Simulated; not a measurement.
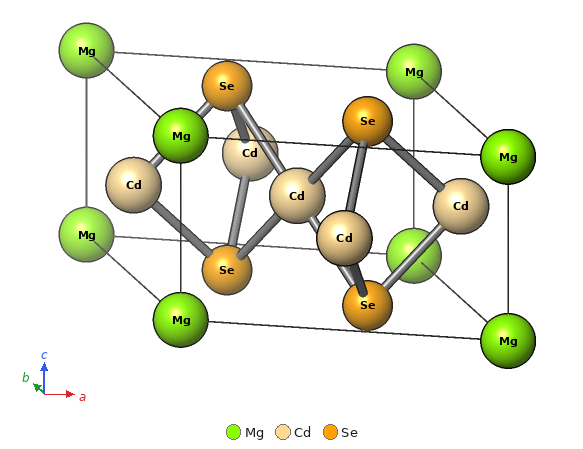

The image is a ball-and-stick drawing of a crystal, viewed slightly off an axis. One conventional unit cell is framed, with atoms on its boundary repeated. Cell: a = 7.05 Å, b = 7.05 Å, c = 3.99 Å, α = 90.00°, β = 90.00°, γ = 120.00°.

Starting structure: a structure type filled with these elements by a generator (whether the compound takes this form wasn't checked). Earlier steps of the study, as a rule a relaxation of our own, may have changed the cell and positions, so they can lie some per cent off the listed ones. It was run through an electronic-structure code as a DFT input.

**Notes on the structure:**

The formula is MgCd₃Se₂. The lattice is primitive hexagonal and the space group P6/mmm (No. 191). The structure type is CeCo₃B₂ type. Cell content: 1 Mg, 3 Cd, 2 Se, that is 1 formula unit. Each Cd is bonded to four Se in a square planar arrangement at about 2.8 Å. Each Se atom is coordinated by six Cd in a distorted trigonal prismatic arrangement at about 2.8 Å. The bonds build a three-dimensional framework; Mg atoms get no bond from the drawing's distance rule.

Electronic-structure method: unnamed code, DFT PBE, scalar-relativistic, plane waves, PAW. Parameters: a 420 eV plane-wave basis, k-mesh 6×6×10, Gaussian smearing of 0.1 eV, no spin polarisation.

**Predict the gap.**

A metal: bands cross the Fermi level.

**What charge does Bader's analysis assign to each element?**

Mg +0.28 e; Cd +0.41 e; Se -0.75 e.

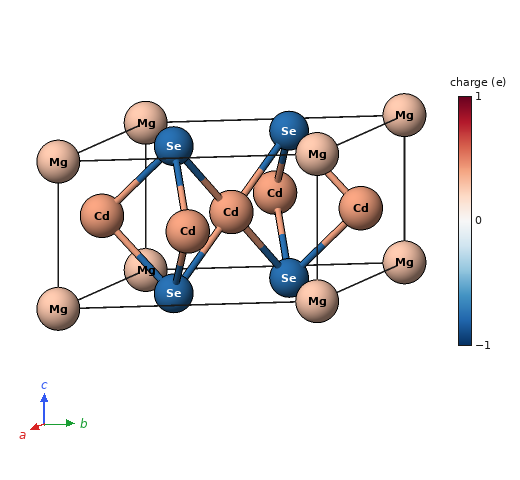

The atoms coloured by those charges. The run's cell of 6 atoms is drawn.

**Is the structure in equilibrium?**

Yes. All forces vanish to within 0.01 eV/Å. The pressure is 0.0 GPa, close to zero.

Time and hardware: the PBE single point behind this (6 atoms in its input) took 3.9 min (wall time) on one thread of Intel Xeon at 2.5 GHz (Skylake/Cascade Lake), with a peak memory of 1 GiB. Launch command: `dft run input.yaml --threads 1 --pin off --max-ram 2560MiB --backend cpu --events-out ev --progress --plain --runs-dir out`. The host was shared, and the program was a development build.
